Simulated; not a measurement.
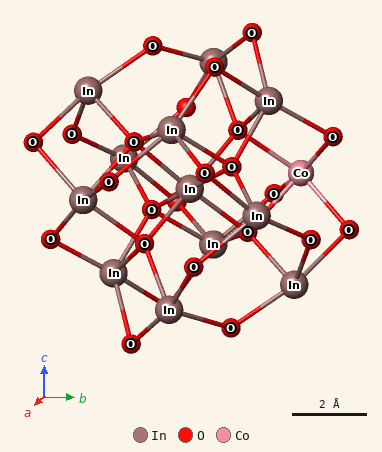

Starting structure of a defect cell of composition In31O48Co (cell charge −1). Style: ball-and-stick. Shown: the atoms within 5.0 Å of the atom that moves most (axes of the cell of the calculation), slightly off an axis.

The calculation used DFT, PBEsol, PAW, plane waves.

(plane-wave cutoff 420 eV; k-point mesh 1 × 1 × 1; mesh shifted by (0.25, 0.25, 0.25); collinear spin; atoms relaxed in a fixed cell; force threshold 0.03 eV/Å; at most 80 steps)

```
CELL_PARAMETERS angstrom
10.16144 0.00000 0.00000
0.00000 10.16144 0.00000
0.00000 0.00000 10.16144
ATOMIC_POSITIONS crystal
In 0.25199 0.24943 0.25005
In 0.46877 0.99838 0.25104
In 0.03505 0.99962 0.74841
In 0.25022 0.46913 0.99926
In 0.74785 0.03442 0.00056
In 0.99907 0.25362 0.46627
In 0.99649 0.75393 0.02798
In 0.03176 0.49594 0.25015
In 0.25051 0.03364 0.50011
In 0.49972 0.25154 0.03442
In 0.75075 0.53392 0.99653
In 0.25134 0.96449 0.99845
In 0.49803 0.25173 0.53791
In 0.53228 0.99859 0.75225
In 0.96739 0.00238 0.25179
In 0.75250 0.24589 0.24612
In 0.75088 0.46380 0.50047
In 0.25291 0.53428 0.50004
In 0.00025 0.75173 0.53633
In 0.00169 0.24744 0.96981
In 0.25118 0.75047 0.25029
In 0.50133 0.75116 0.46388
In 0.24878 0.24655 0.74865
In 0.46822 0.49705 0.75119
In 0.74725 0.74805 0.75162
In 0.25140 0.74719 0.74818
In 0.74903 0.75259 0.24975
In 0.74802 0.25353 0.75069
In 0.96384 0.50020 0.75126
In 0.74815 0.96471 0.50118
In 0.50137 0.75068 0.96523
O 0.39245 0.15165 0.38248
O 0.61243 0.34590 0.38098
O 0.10991 0.15294 0.62050
O 0.38016 0.39185 0.15477
O 0.38238 0.60901 0.34298
O 0.61834 0.10910 0.15063
O 0.15597 0.38356 0.38985
O 0.34322 0.38230 0.60832
O 0.15448 0.61596 0.10684
O 0.11133 0.34105 0.11830
O 0.11897 0.10927 0.34307
O 0.34791 0.11589 0.10994
O 0.60699 0.65226 0.12197
O 0.39067 0.84733 0.11837
O 0.84930 0.88464 0.10934
O 0.65318 0.38251 0.11088
O 0.88133 0.11439 0.84033
O 0.65316 0.12083 0.61151
O 0.84698 0.11483 0.39054
O 0.37746 0.11321 0.65363
O 0.89100 0.34672 0.61992
O 0.88633 0.15252 0.12083
O 0.88163 0.39246 0.34490
O 0.88076 0.61081 0.15552
O 0.11212 0.84819 0.87903
O 0.11703 0.60826 0.65281
O 0.11957 0.39216 0.84441
O 0.10730 0.65527 0.38466
O 0.61760 0.88991 0.34632
O 0.11693 0.88914 0.15405
O 0.34539 0.88056 0.38965
O 0.15457 0.87914 0.60848
O 0.34530 0.61402 0.89109
O 0.39262 0.34736 0.88406
O 0.61086 0.15339 0.88208
O 0.15455 0.12217 0.89149
O 0.88957 0.65561 0.87913
O 0.88415 0.89012 0.65550
O 0.65477 0.88242 0.89007
O 0.61584 0.84698 0.61828
O 0.39223 0.65120 0.61771
O 0.88909 0.84649 0.38462
O 0.62031 0.60484 0.84529
O 0.62237 0.38792 0.65551
O 0.38164 0.89039 0.84553
O 0.84439 0.61911 0.60953
O 0.65327 0.61809 0.38758
O 0.84160 0.38067 0.89019
Co 0.53051 0.50090 0.25229
```

> What does the optimiser find from here?

In16 moves most: 0.099 Å along [−2 3 2]. Largest moves by element: In 0.099 Å, O 0.073 Å, Co 0.037 Å. The cell stays as it was. Among the contacts that change: In16–O53 2.091 → 2.210 Å, O35–Co80 2.132 → 2.050 Å, In11–O44 2.281 → 2.204 Å, O47–Co80 2.251 → 2.176 Å. Bond angles that change, for instance: O33–In16–O54 78.1° → 81.9°, In13–O33–Co80 122.8° → 126.3°, In16–O54–In17 100.9° → 97.8°. The energy falls by 0.947 eV per cell of the calculation in 4 geometry steps. The largest force component goes from 1.6 to 0.028 eV/Å. Cost: 14 s on 1 × NVIDIA GB200 with 8 threads of Arm Neoverse-V2, peak memory 2.1 GiB.

After the run, drawn alike:

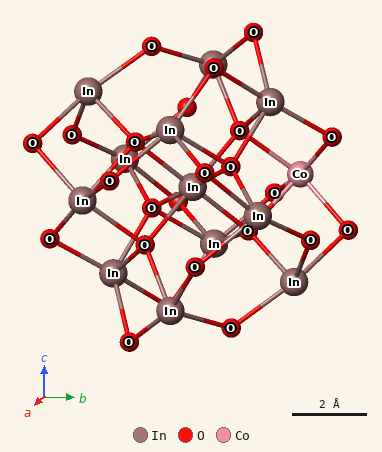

Limits of the set-up: the cell is charged, on a uniform background, and energies carry no finite-size correction.
